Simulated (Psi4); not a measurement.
**C2H2Br (SMILES C=[C]Br) at U-wB97X/def2-SVPD**

What is the vertical ionisation energy of C2H2Br at U-wB97X/def2-SVPD? 

The results are computed with Psi4 1.11.

### Step 1. The system as given

C2H2Br: 5 atoms, total charge 0, spin state doublet. As SMILES, `C=[C]Br`. The coordinates come from a GFN2-xTB relaxation.

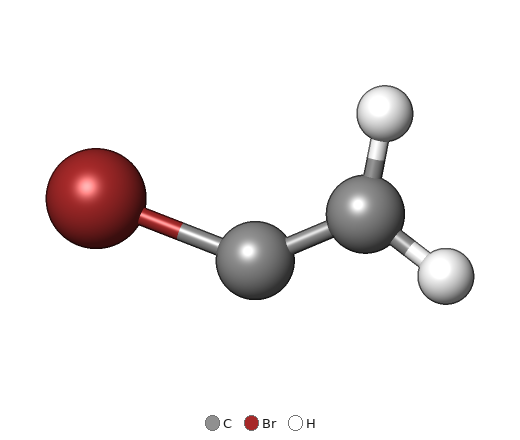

Viewed from a chosen angle; carbon grey, bromine red, hydrogen white.

### Step 2. Energy and gradient at U-wB97X/def2-SVPD

job.inp

```
memory 1600 mb

molecule {
  0 2
  C      0.563690    -0.150230    -0.155940
  C     -0.681150    -0.358630     0.144500
  Br    -2.129390     0.658960     0.596080
  H      1.034560     0.829790    -0.195840
  H      1.212290    -0.979900    -0.388790
  symmetry c1
  no_reorient
  no_com
}

set globals {
  basis def2-SVPD
  reference uks
  puream true
  e_convergence 1e-09
  d_convergence 1e-08
  scf_type pk
  dft_radial_points 99
  dft_spherical_points 590
  maxiter 200
}

result, w = gradient("wb97x", return_wfn=True)
oeprop(w, "WIBERG_LOWDIN_INDICES", "MAYER_INDICES", "LOWDIN_CHARGES")
```

The run is started by

```bash
$ psi4 -n 1 job.inp job.out
```

job.out:

```text
Psi4 1.11 release

gradient() will perform analytic gradient computation.

   => Loading Basis Set <=

    Name: DEF2-SVPD
    Role: ORBITAL
    Keyword: BASIS

         ---------------------------------------------------------
                                   SCF
                              UKS Reference
                        1 Threads,   1525 MiB Core
         ---------------------------------------------------------

  ==> Geometry <==

    Molecular point group: c1
    Full point group: C1

    Geometry (in Angstrom), charge = 0, multiplicity = 2:

       Center              X                  Y                   Z               Mass
    ------------   -----------------  -----------------  -----------------  -----------------
         C            0.563690000000    -0.150230000000    -0.155940000000    12.000000000000
         C           -0.681150000000    -0.358630000000     0.144500000000    12.000000000000
         BR          -2.129390000000     0.658960000000     0.596080000000    78.918337600000
         H            1.034560000000     0.829790000000    -0.195840000000     1.007825032230
         H            1.212290000000    -0.979900000000    -0.388790000000     1.007825032230

  Running in c1 symmetry.

[... 129 lines left out ...]
                        Total Energy        Delta E     RMS |[F,P]|
[... 4 lines left out ...]
   @UKS iter   3: -2651.09904231285327   -1.35274e-01   6.52558e-04 ADIIS/DIIS
[... 3 lines left out ...]
   @UKS iter   7: -2651.10200868458696   -5.94775e-05   2.79344e-05 DIIS
[... 3 lines left out ...]
   @UKS iter  11: -2651.10205723057243   -1.05078e-07   6.19239e-07 DIIS
[... 3 lines left out ...]
   @UKS iter  15: -2651.10205724194657   -1.63709e-11   1.01387e-08 DIIS
[... 11 lines left out ...]
   @S^2 Expected:                7.500000000E-01
[... 41 lines left out ...]
    Final Occupation by Irrep:
[... 12 lines left out ...]
    Two-Electron Energy =                1245.2760022645773006
[... 3 lines left out ...]
    Total Energy =                      -2651.1020572419470227
[... 118 lines left out ...]
    Weights Tolerance      =       1.00E-15
[... 82 lines left out ...]
  Alpha Contribution:
  Irrep: 1 Size: 5 x 5

                 1                   2                   3                   4                   5

    1     0.00000000000000     1.19684506424849     0.19219600596999     0.47814326113286     0.47558403746898
    2     1.19684506424849     0.00000000000000     1.16222764576715     0.13899700788409     0.15297938591973
    3     0.19219600596999     1.16222764576715     0.00000000000000     0.02513810722338     0.02073493673771
    4     0.47814326113286     0.13899700788409     0.02513810722338     0.00000000000000     0.07928213289313
    5     0.47558403746898     0.15297938591973     0.02073493673771     0.07928213289313     0.00000000000000

  Beta Contribution:
  Irrep: 1 Size: 5 x 5

                 1                   2                   3                   4                   5

    1     0.00000000000000     1.02813414144172     0.21145166274031     0.46074421009480     0.47961636139603
    2     1.02813414144172     0.00000000000000     1.13131787527315     0.15023827755859     0.14701804436803
    3     0.21145166274031     1.13131787527315     0.00000000000000     0.02386653738824     0.02035494472010
    4     0.46074421009480     0.15023827755859     0.02386653738824     0.00000000000000     0.07704882835413
    5     0.47961636139603     0.14701804436803     0.02035494472010     0.07704882835413     0.00000000000000

  Atomic Valences:

 #  #
 Irrep: 1
      1:    4.522714744493185
      2:    5.107757442460956
      3:    2.787287715820020
      4:    1.433458362529225
      5:    1.452618671857840

    Psi4 run time: 0:00:42.05
```

It took 44 s on 1 thread of Intel Xeon Platinum 8124M at 3.00GHz (Skylake/Cascade Lake), shared host; peak memory 0.82 GiB.

### Step 3. The singlet cation: the energy at wB97X/def2-SVPD

input.json

```json
{
  "schema_name": "qcschema_input",
  "schema_version": 1,
  "molecule": {
    "schema_name": "qcschema_molecule",
    "schema_version": 2,
    "symbols": ["C", "C", "Br", "H", "H"],
    "geometry": [1.06521972, -0.28389356, -0.29468389, -1.28718695, -0.67771248, 0.27306543, -4.02396391, 1.24525393, 1.12642795, 1.95503506, 1.56807584, -0.37008396, 2.29089608, -1.85174263, -0.73470662],
    "molecular_charge": 1,
    "molecular_multiplicity": 1,
    "fix_symmetry": "c1",
    "fix_com": true,
    "fix_orientation": true
  },
  "driver": "energy",
  "model": {
    "method": "wb97x",
    "basis": "def2-SVPD"
  },
  "keywords": {
    "reference": "rks",
    "puream": true,
    "e_convergence": 1e-09,
    "d_convergence": 1e-08,
    "scf_type": "pk",
    "dft_radial_points": 99,
    "dft_spherical_points": 590
  }
}
```

The run is started by

```bash
$ psi4 --qcschema input.json -n 1 --memory 1600MB
```

stdout, shortened:

```text
[...]
  Running in c1 symmetry.
[...]
   @RKS iter   1: -2650.44954922989109   -1.24967e+00   1.34424e-02 DIIS/ADIIS
[...]
   @RKS iter  13: -2650.75950475764967   -4.13820e-11   1.09458e-08 DIIS
[...]
  @RKS Final Energy: -2650.75950475765831
   => Energetics <=
    Nuclear Repulsion Energy =            133.3689340222445878
    One-Electron Energy =               -3936.0866797003773172
    Two-Electron Energy =                1232.0954763465399537
    DFT Exchange-Correlation Energy =     -80.1372354260655300
    Empirical Dispersion Energy =           0.0000000000000000
    VV10 Nonlocal Energy =                  0.0000000000000000
    Total Energy =                      -2650.7595047576587604
[...]
 Multipole Moments:
 ------------------------------------------------------------------------------------
     Multipole            Electronic (a.u.)      Nuclear  (a.u.)        Total (a.u.)
 ------------------------------------------------------------------------------------
 L = 1.  Multiply by 2.5417464519 to convert [e a0] to [Debye]
 Dipole X            :        136.6120805         -137.9246091           -1.3125286
 Dipole Y            :        -37.1887017           37.5305845            0.3418828
 Dipole Z            :        -37.8283619           38.1904769            0.3621150
 Magnitude           :                                                    1.4038313
[...]
```

The result, in JSON:

```text
{
 "driver": "energy",
 "model": {
  "method": "wb97x",
  "basis": "def2-SVPD"
 },
 "success": true,
 "return_result": -2650.7595047576583,
 "properties": {
  "calcinfo_nbasis": 97,
  "calcinfo_nmo": 97,
  "calcinfo_nalpha": 24,
  "calcinfo_nbeta": 24,
  "calcinfo_natom": 5,
  "nuclear_repulsion_energy": 133.3689340222446,
  "return_energy": -2650.7595047576583,
  "scf_one_electron_energy": -3936.0866797003773,
  "scf_two_electron_energy": 1232.09547634654,
  "scf_xc_energy": -80.13723542606553,
  "scf_dipole_moment": [-1.312528552321453, 0.34188282056044983, 0.3621149746238359],
  "scf_total_energy": -2650.7595047576583,
  "scf_iterations": 14
 }
}
```

Run time: 20 s. Hardware: 1 thread of Intel Xeon Platinum 8124M at 3.00GHz (Skylake/Cascade Lake), shared host; peak memory 0.81 GiB.

### Step 4. Summary of results

At U-wB97X/def2-SVPD:

| quantity | value |
| --- | --- |
| doublet C2H2Br: total energy | -2651.10206 Eh |
| doublet C2H2Br: dipole moment | 0.99 D |
| doublet C2H2Br: HOMO energy (highest over α and β) | -9.29 eV |
| doublet C2H2Br: LUMO energy (lowest over α and β) | -0.51 eV |
| doublet C2H2Br: ⟨S²⟩ | 0.766 |
| doublet C2H2Br: largest force on an atom | 1.069 eV/Å |
| singlet cation: total energy | -2650.75950 Eh |
| singlet cation: HOMO energy | -16.90 eV |
| singlet cation: LUMO energy | -9.13 eV |
| singlet cation: HOMO–LUMO gap | 7.77 eV |
| vertical ionisation energy (to the singlet cation) | 9.321 eV |

The vertical ionisation energy comes to 9.32 eV (899 kJ/mol). The largest force (doublet C2H2Br) is 1.07 eV/Å: the shape isn't a stationary point for this species at this level. The negative HOMO energy of the first species, 9.29 eV, lies 0.03 eV below that difference.
